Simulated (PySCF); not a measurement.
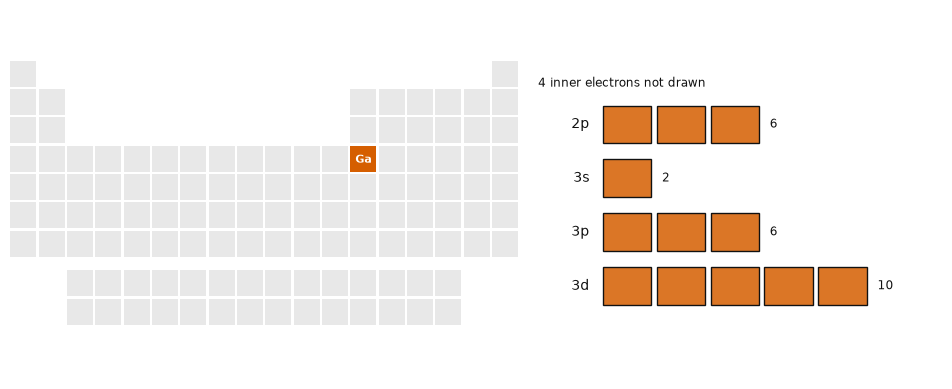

Fig. 1: Left, the place of gallium in the periodic table; right, the outer shells of the nominal configuration: a box for each of the 2l + 1 orbitals, shaded by the share of the shell that is filled, with the electron count at the right.

## Ga³⁺: atomic calculation

System: Ga³⁺, configuration 1s2 2s2 2p6 3s2 3p6 3d10, multiplicity 1.
Method: unrestricted wB97X-V, dyall-av2z, non-relativistic, point nucleus (PySCF).

### Input
```python
from pyscf import gto, scf, dft, mp, cc
import basis_set_exchange as bse
mol = gto.M(atom="Ga 0 0 0", charge=3, spin=0, symmetry="D2h",
            basis=gto.basis.parse(bse.get_basis("dyall-av2z", elements=["Ga"], fmt="nwchem")))
mf = dft.UKS(mol, xc="WB97X_V")
mf.irrep_nelec = {'Ag': (5, 5), 'B1g': (1, 1), 'B2g': (1, 1), 'B3g': (1, 1), 'B1u': (2, 2), 'B2u': (2, 2), 'B3u': (2, 2)}
mf.kernel()
```

The script is an equivalent of what the driver set up; the driver started from orbitals of its own, so the log can be shorter than this script's would be, and it computed the properties (radii, ⟨L²⟩, response) afterwards. It held the occupations shell by shell, which the script's counts by irreducible representation don't always enforce.

Hardware: 1 CPU thread, shared host.

### Output (extracts)
```
damping factor = 0
level_shift factor = 0
DIIS = <class 'pyscf.scf.diis.CDIIS'>
diis_start_cycle = 1
diis_space = 10
diis_damp = 0
SCF conv_tol = 1e-09
SCF conv_tol_grad = None
number electrons alpha = 14  beta = 14
XC functionals = WB97X_V
    N. Mardirossian and M. Head-Gordon.,  Phys. Chem. Chem. Phys. 16, 9904-9924 (2014)
NLC functional = WB97X_V
cycle= 1 E= -1922.57933865862  delta_E= -0.0139  |g|= 0.07  |ddm|= 0.0673
cycle= 2 E= -1922.57914997508  delta_E= 0.000189  |g|= 0.0913  |ddm|= 0.0215
cycle= 3 E= -1922.57984379871  delta_E= -0.000694  |g|= 0.00404  |ddm|= 0.0104
cycle= 4 E= -1922.57984524778  delta_E= -1.45e-06  |g|= 0.000193  |ddm|= 0.000585
cycle= 5 E= -1922.57984525194  delta_E= -4.16e-09  |g|= 2.59e-05  |ddm|= 4.15e-05
cycle= 6 E= -1922.57984525203  delta_E= -9.75e-11  |g|= 3.89e-07  |ddm|= 7.01e-06
converged SCF energy = -1922.57984525203  <S^2> = 7.1054274e-15  2S+1 = 1
```

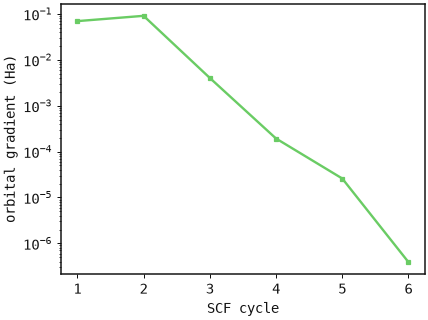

Fig. 2: Convergence: orbital gradient against the SCF cycle. The residual falls almost steadily, with no more than small rises or pauses. It goes from 0.070 to 3.9×10⁻⁷ in 6 steps.

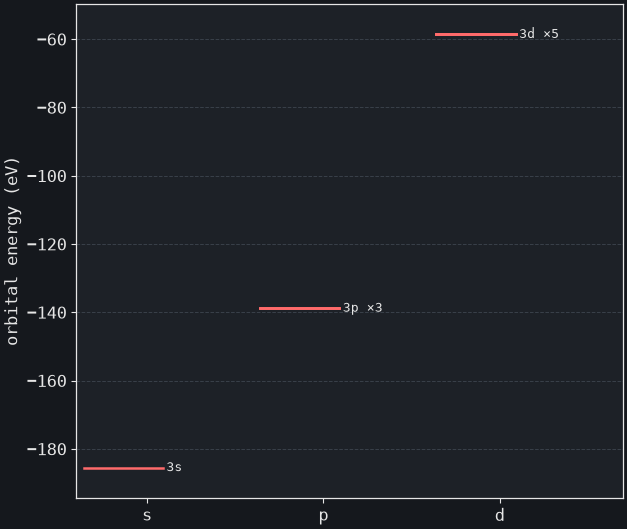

Fig. 3: Orbital energies of the mean field, from the top down to −185.5 eV, by angular momentum; ×n counts the orbitals under one label. The highest filled orbital is 3d at −58.5 eV, the lowest empty one s at −31.5 eV.

### Key numbers

```
      quantity                    value
       outcome                converged
  total energy       −1922.5798 hartree
kinetic energy        1921.3900 hartree
SCF iterations                        6
      CPU time  2.5 s (integrals apart)
```
